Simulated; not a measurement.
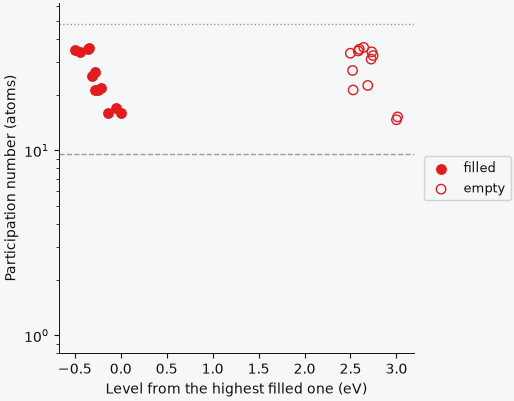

Levels near the gap of a 48-atom cell against the number of atoms over which each spreads (dotted: all atoms; dashed: a fifth of them). Host PtS₂ with Hf on a site of Pt.

Calculation on Pt15HfS32 (slab), 48 atoms in the cell; a = 14.14 Å, b = 14.14 Å, c = 18.00 Å, α = 90.00°, β = 90.00°, γ = 120.00°.

Computed with an electronic-structure code: DFT, HSE06, PAW, plane waves, one k point, Γ, 420 eV cutoff, Fermi-Dirac smearing of 0.01 eV.

### Which of these levels are localised (under the dashed line)?

No level is localised: every one shown spreads over more than a fifth of the cell's atoms.

### How far apart are the highest filled and the lowest empty level?

The lowest empty level lies 2.50 eV above the highest filled one.

One k point in a finite cell, so levels carry errors of tenths of an eV.

Timing: the HSE06 single point behind this (48 atoms in its input) took 2.4 min on one NVIDIA H100 GPU, with 2 threads of AMD EPYC 7R13. The host was shared, so the time is rough. The program was a development build.
